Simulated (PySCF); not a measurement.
## NMR shielding calculation, with input and output: C9H12N2Si

System: C9H12N2Si, SMILES C#Cc1ccnc([Si](C)(C)C)n1.
Method: GIAO PBE0/6-31G* NMR shielding, non-relativistic, gas phase (PySCF 2.14.0).

The geometry comes from this level: GFN2-xTB. Figures and captions count atoms from 1; the log counts them from 0 in places.

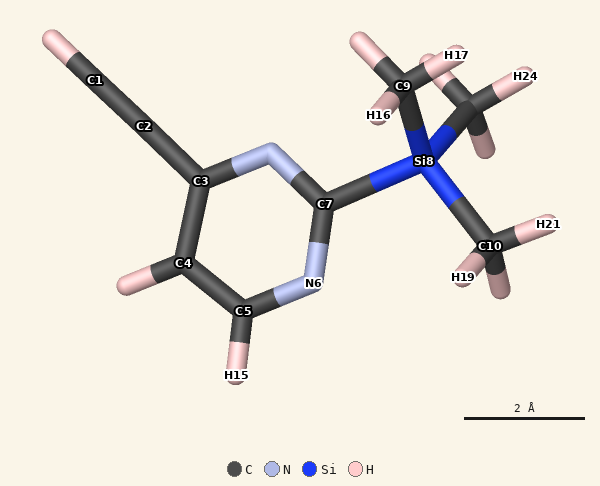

Fig. 1: The structure as given in the input (stick view, seen at a tilt; atoms are numbered from 1 in the order of the input).

**The input**
```
{"job": {"xc": "PBE0", "basis": "6-31G*", "kind": "nmr", "pop": false}, "charge": 0, "multiplicity": 1}
C      4.270375     0.836768     1.899762
C      3.418008     0.670347     1.071131
C      2.425025     0.475119     0.075293
C      2.756775     0.537166    -1.282175
C      1.712412     0.332393    -2.167182
N      0.475967     0.091200    -1.763749
C      0.251238     0.049343    -0.453186
Si    -1.518509    -0.295623     0.168693
C     -2.051242     1.193145     1.235167
C     -2.658255    -0.519769    -1.338939
C     -1.452808    -1.872591     1.239409
N      1.179415     0.232780     0.475545
H      5.011195     0.981942     2.628922
H      3.765596     0.732987    -1.609104
H      1.866116     0.361707    -3.240086
H     -2.130552     2.099747     0.642290
H     -3.016623     1.018133     1.700079
H     -1.329649     1.377938     2.025034
H     -2.662632     0.369124    -1.961738
H     -2.328728    -1.347225    -1.959218
H     -3.681400    -0.718329    -1.034691
H     -1.184698    -2.743962     0.649042
H     -0.715321    -1.770123     2.029566
H     -2.413441    -2.072453     1.704138
```

The first line tells a small driver script what to run in PySCF; the rest is the geometry in Å.

Run on 1 CPU thread, shared host.

Launch command:
```bash
OMP_NUM_THREADS=1 python <driver script> task.json out
```

**What the program printed**
```
coarse grid: 20968 points
cycle   1  E = -748.4430380246  dE =  1.786e+00  |g| = 6.561e-01  |ddm| = 5.260e+00
cycle   2  E = -748.4257989212  dE =  1.724e-02  |g| = 7.178e-01  |ddm| = 1.412e+00
cycle   3  E = -748.5496435483  dE = -1.238e-01  |g| = 1.298e-01  |ddm| = 7.492e-01
cycle   4  E = -748.5527825104  dE = -3.139e-03  |g| = 6.324e-02  |ddm| = 1.716e-01
cycle   5  E = -748.5536947253  dE = -9.122e-04  |g| = 2.154e-02  |ddm| = 7.471e-02
cycle   6  E = -748.5537937202  dE = -9.899e-05  |g| = 7.110e-03  |ddm| = 2.526e-02
cycle   7  E = -748.5538062175  dE = -1.250e-05  |g| = 2.096e-03  |ddm| = 9.161e-03
cycle   8  E = -748.5538073204  dE = -1.103e-06  |g| = 6.290e-04  |ddm| = 2.737e-03
final grid: 199248 points
cycle   9  E = -748.4406381525  dE = -4.956e-05  |g| = 9.396e-03  |ddm| = 5.256e-02
cycle  10  E = -748.4406354546  dE =  2.698e-06  |g| = 1.021e-02  |ddm| = 1.963e-02
cycle  11  E = -748.4406614400  dE = -2.599e-05  |g| = 1.836e-03  |ddm| = 1.041e-02
cycle  12  E = -748.4406622487  dE = -8.087e-07  |g| = 4.803e-04  |ddm| = 2.194e-03
cycle  13  E = -748.4406623009  dE = -5.219e-08  |g| = 1.964e-04  |ddm| = 5.966e-04
cycle  14  E = -748.4406623089  dE = -8.025e-09  |g| = 7.995e-05  |ddm| = 2.439e-04
cycle  15  E = -748.4406623105  dE = -1.558e-09  |g| = 2.097e-05  |ddm| = 9.531e-05
cycle  16  E = -748.4406623106  dE = -1.075e-10  |g| = 7.557e-06  |ddm| = 3.089e-05
```

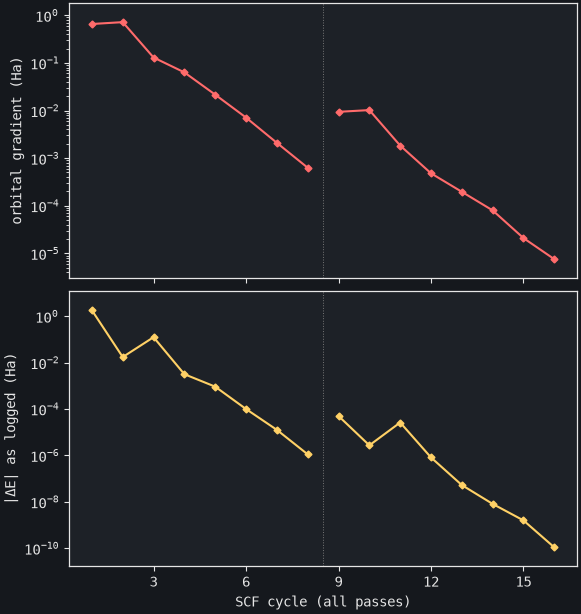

Fig. 2: Convergence of the self-consistent field: orbital gradient and size of the energy change against the SCF cycle. The dotted line marks the change from a coarse to the final integration grid. The first 8 cycles use a coarse grid, the final grid takes over at cycle 9, and the field converges after 16 cycles in all.

```
converged SCF energy = -748.4406623106

GIAO shielding tensors (ppm)
atom      isotropic    diamagn.    paramagn.     s11        s22        s33       span
  0 C      115.381     287.573    -172.192     64.895     67.386    213.863    148.968
  1 C      119.623     238.145    -118.522     28.306     37.522    293.042    264.736
  2 C       53.573     263.295    -209.721    -49.148     49.983    159.885    209.033
  3 C       76.568     257.264    -180.696    -24.214     74.102    179.816    204.030
  4 C       48.087     254.224    -206.137    -59.025     40.486    162.801    221.826
  5 N      -43.456     331.958    -375.414   -309.225   -128.643    307.500    616.725
  6 C       21.799     258.263    -236.464    -41.549    -37.483    144.429    185.978
  7 Si     415.712     885.152    -469.439    393.326    406.684    447.127     53.801
  8 C      196.936     252.850     -55.913    193.215    196.107    201.487      8.273
  9 C      197.777     251.385     -53.608    195.675    196.782    200.873      5.198
 10 C      196.946     252.853     -55.907    193.228    196.119    201.491      8.263
 11 N      -45.562     337.937    -383.498   -308.552   -127.610    299.477    608.028
 12 H       29.681      32.297      -2.617     25.680     26.553     36.810     11.130
 13 H       25.228      25.895      -0.667     22.493     23.610     29.581      7.087
 14 H       23.595      27.749      -4.154     19.743     23.264     27.779      8.036
 15 H       32.335      31.898       0.437     28.212     29.993     38.798     10.587
 16 H       32.299      30.573       1.726     28.187     29.652     39.057     10.870
 17 H       31.812      32.567      -0.755     26.633     30.025     38.776     12.143
 18 H       31.860      31.046       0.814     27.879     29.041     38.662     10.783
 19 H       31.861      31.046       0.816     27.880     29.038     38.665     10.785
 20 H       32.355      29.681       2.674     27.744     30.313     39.009     11.265
 21 H       32.335      31.901       0.434     28.211     29.993     38.801     10.589
 22 H       31.812      32.569      -0.757     26.635     30.026     38.776     12.142
 23 H       32.298      30.574       1.725     28.186     29.652     39.058     10.872
```

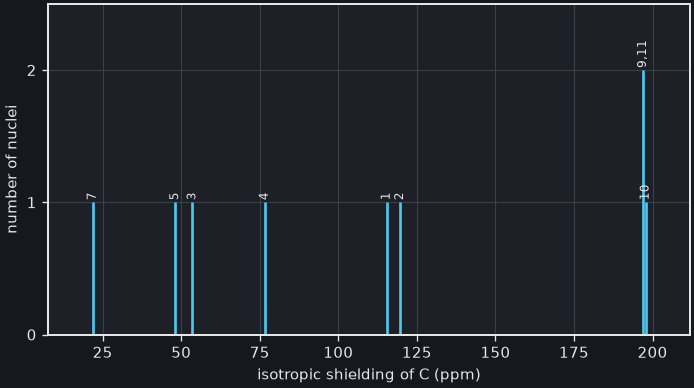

Fig. 3: Isotropic shieldings of the carbon nuclei in this fixed geometry, labelled by atom number; shielding grows to the right, so chemical shift grows to the left. The least shielded is C7 (21.8 ppm), the most shielded C10 (197.8 ppm).

**Summary**

- outcome: converged
- total energy: −748.440662 hartree
- HOMO: −7.07 eV
- LUMO: −1.47 eV
- dipole moment: 1.74 D
- isotropic shielding, C: 21.8 to 197.8 ppm
- isotropic shielding, N: −45.6 to −43.5 ppm
- isotropic shielding, Si: 415.7 ppm
- isotropic shielding, H: 23.6 to 32.4 ppm
- wall time: 44 s
- peak memory: 0.96 GiB

Hardware used: one thread of Arm Neoverse V1. The machine was shared with other jobs.
